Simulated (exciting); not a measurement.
**A series of single points on CdBr**

System: CdBr (Fm-3m, 2 atoms in the cell).
Method: Kohn-Sham DFT of a periodic cell, PBE, all-electron LAPW+lo, shipped species files, no spin polarisation (exciting sodium).

The 7 runs differ only in the geometry, by an even scaling of the cell at fixed fractional positions. The structure was made by swapping elements on the sites of another compound; it need not be a known phase.

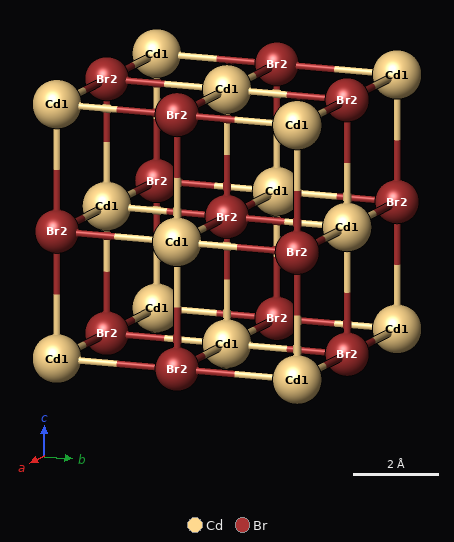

Figure 1. The structure of run 4 (ball-and-stick view of the cell 4 times as large as that of the calculation, set on its symmetry axes, seen slightly off an axis; atoms are numbered from 1 in the order of the input). An atom can appear more than once, as a periodic image.

**Input of run 4**
```
<input>
  <title>CdBr</title>
  <structure speciespath="./" tshift="false">
    <crystal scale="1">
      <basevect>0.000000000000 5.805977594457 5.805977594457</basevect>
      <basevect>5.805977594457 0.000000000000 5.805977594457</basevect>
      <basevect>5.805977594457 5.805977594457 0.000000000000</basevect>
    </crystal>
    <species speciesfile="Cd.xml" rmt="2.3">
      <atom coord="0.000000000000 0.000000000000 0.000000000000"/>
    </species>
    <species speciesfile="Br.xml" rmt="2">
      <atom coord="0.500000000000 0.500000000000 0.500000000000"/>
    </species>
  </structure>
  <groundstate do="fromscratch" ngridk="8 8 8" rgkmax="9" gmaxvr="14" lmaxapw="10" lmaxmat="10" lmaxvr="8" xctype="GGA_PBE" stype="Fermi Dirac" swidth="0.00183747" nempty="10" ValenceRelativity="iora*" epsengy="1e-05" epspot="1e-05" maxscl="60" tforce="true" outputlevel="normal"/>
</input>
```

Command:
```bash
OMP_NUM_THREADS=1 exciting_smp
```

Lattice vectors (Å) and fractional positions of run 4:
```
   0.000000    3.072391    3.072391
   3.072391    0.000000    3.072391
   3.072391    3.072391    0.000000
Cd  0.000000  0.000000  0.000000
Br  0.500000  0.500000  0.500000
```

Run 3 has the same physical settings and fractional positions; its lattice vectors (Å) are:
```
   0.000000    3.051770    3.051770
   3.051770    0.000000    3.051770
   3.051770    3.051770    0.000000
```

**Results, with one run withheld**

```csv
run,volume per atom (Å³),"free energy per atom, from the lowest run given (meV)"
1,27.262,27.47
2,27.842,16.86
3,28.422,?
4,29.002,4.11
5,29.582,1.21
6,30.162,0.00
7,30.742,1.27
```

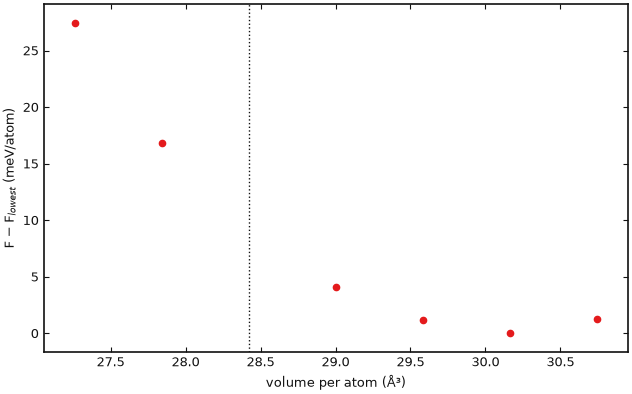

Figure 2. Free energy per atom of the runs given; the dotted line marks run 3.

What should run 3 give?

A cubic polynomial in V^(−2/3) (the Birch–Murnaghan form), fitted to the 6 runs given, misses them by at most 0.21 meV per atom. With x = V^(−2/3) − 0.10581 Å⁻², it reads F = 3.6847 + 2722.8 x + 5.3375e+05 x² + 1.503e+05 x³ (meV per atom). At run 3 it gives 9.25 meV per atom, and the run itself gives 9.06. The fit has its minimum at 30.139 Å³ per atom, where V d²F/dV² gives 26.8 GPa: the bulk modulus at this level, since symmetry fixes the shape and the positions.

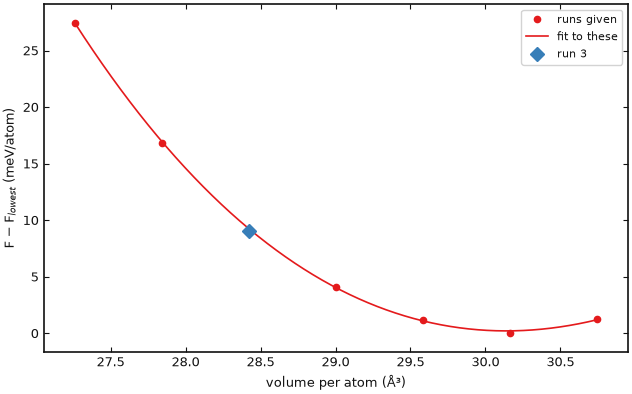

Figure 3. The fit and the withheld run.

**Some lines of the output (run 3)**
```
[...]
 Absolute change in total energy   (target) :  0.504123E-03  ( 0.100000E-04)
 Total energy                               :     -8202.69507850
 Fermi energy                               :         0.17954026
 DOS at Fermi energy (states/Ha/cell)       :        17.85203041
 Absolute change in total energy   (target) :  0.168829E-03  ( 0.100000E-04)
 Total energy                               :     -8202.69508688
 Fermi energy                               :         0.17954025
 DOS at Fermi energy (states/Ha/cell)       :        17.85203838
 Absolute change in total energy   (target) :  0.838627E-05  ( 0.100000E-04)
 Total energy                               :     -8202.69508487
 DOS at Fermi energy (states/Ha/cell)       :        17.85203839
 Absolute change in total energy   (target) :  0.201419E-05  ( 0.100000E-04)
 Total energy                               :     -8202.69508465
 DOS at Fermi energy (states/Ha/cell)       :        17.85203792
```

Notes: The cell holds an odd number of electrons but the run has no spin polarisation, so a band is left half filled.

Wall-clock times with 2 atoms in the input: PBE equation of state (6 runs), 4.4 to 6.3 min each; PBE single point, 4.5 min. They ran on one thread of Arm Neoverse V2. Each time covers all that its run computed. The hosts were shared with other jobs, which can slow a run.
